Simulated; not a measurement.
# CdF₂: zone-centre modes as displacements

A single layer of CdF₂ with a hexagonal cell, 1.9 Å from its lowest to its highest nuclei, with a = 3.440 Å in the plane. Drawn are two of the zone-centre modes. The arrows give direction and relative size of each atom's displacement. Modes computed with LDA by linear response (a plane-wave cutoff of 420 eV and 12 × 12 × 1 k-points).

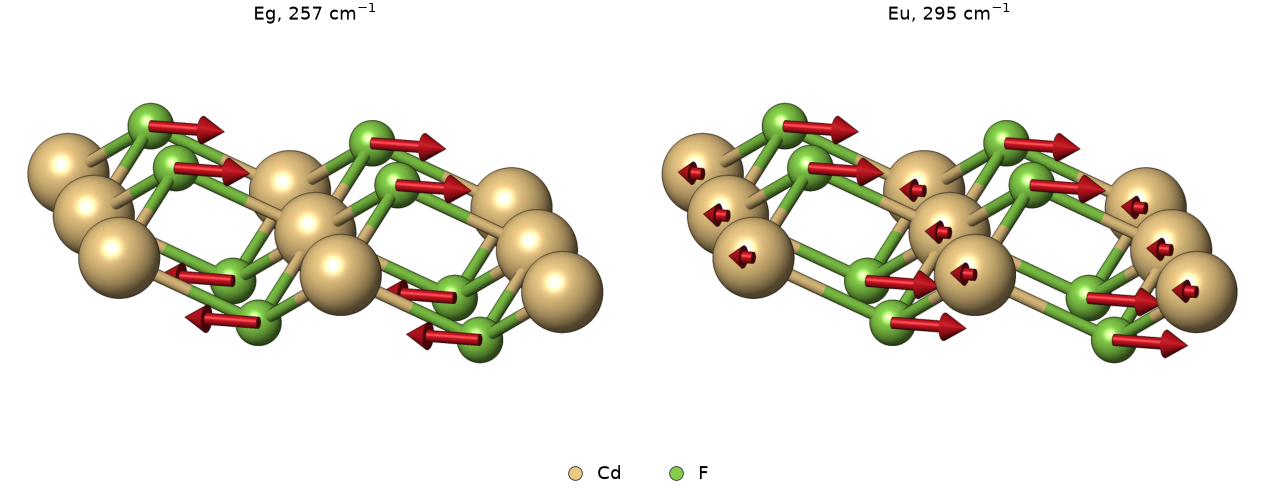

- The Eg mode at 257 cm⁻¹ is twofold, so the motion can also point elsewhere; in it only F atoms move. It is seen in Raman scattering.
- The Eu mode at 295 cm⁻¹ is twofold, so the motion can also point elsewhere; in it F has 75 % of the kinetic energy. It absorbs infrared light.

Away from the zone centre this structure has imaginary frequencies with LDA, so it isn't stable at this level.

The run (DFPT phonons and Raman tensors, LDA, CdF2, 3 atoms, k-mesh 12×12×1, cutoff 420 eV) took 3.9 min on 4 threads of Arm Neoverse V1, shared host.
